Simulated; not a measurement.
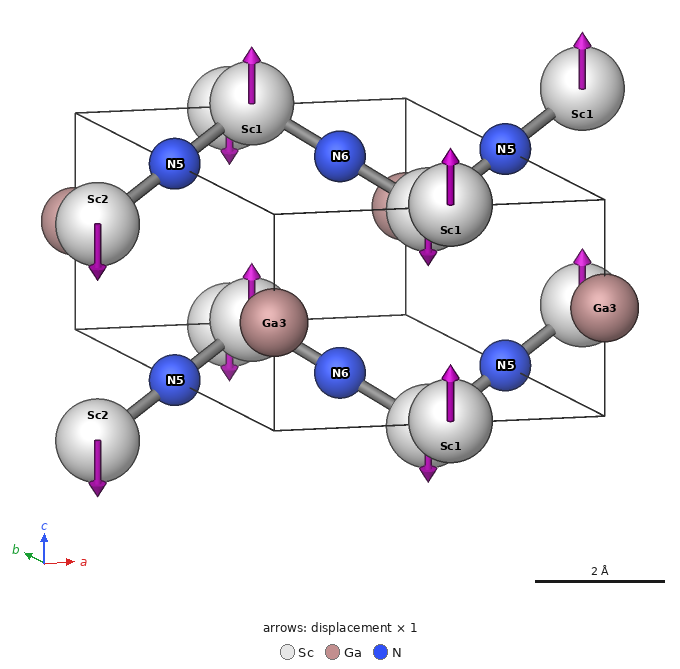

This is a relaxation of a crystal of Sc$_{2}$GaN$_{3}$ (a generated structure, set up in P-3m1) (coarse preliminary run). The starting structure is drawn; purple arrows show the displacements (the part carried along by the change of the cell is left out), at their true length.

The picture is a ball-and-stick view of the cell of the calculation, seen from a free direction.

Level of theory: DFT PBE, scalar-relativistic, plane waves, PAW. Set-up: plane-wave cutoff 420 eV; k-point mesh 6 × 6 × 6; occupations gaussian; smearing width 0.1 eV; collinear spin; cell and atoms relaxed; force threshold 0.04 eV/Å; at most 70 steps.

> What happened in the run?

The largest moves relative to the cell, 0.96 Å, are those of Sc atoms. N and Ga stay in place. The volume changes by −3.9 %, with a = b 5.179 → 5.599 Å (+8.1 %), c 3.640 → 2.992 Å (−17.8 %). Some distances before and after: Sc–Sc 3.263 → 4.405 Å, N–Sc 3.340 → 2.203 Å, Sc–Sc 3.640 → 2.992 Å, N–Sc 1.632 → 2.202 Å. New bonds form, among them: N–Sc (3.34 → 2.20 Å). Bond angles that change, for instance: N–Sc–N 105.0° → 78.9°. The space group (tolerance 0.01 Å) goes from P-3m1 (No. 164) to P6/mmm (No. 191). The energy falls by 2483 meV per atom in 8 accepted moves (10 points after the start). Largest force component: 14 eV/Å at the start, 0.00017 eV/Å at the end. Pressure: 72.38 GPa at the start and 0.06 GPa at the end. At 2 points the geometry stayed and the basis and grid were re-selected for the new cell (energy shift of 4.5 meV per atom at most each time). The program noted that the starting moments weren't kept. The run took 3.3 min on 1 thread of Arm Neoverse V2 (shared host), peak memory 0.47 GiB.
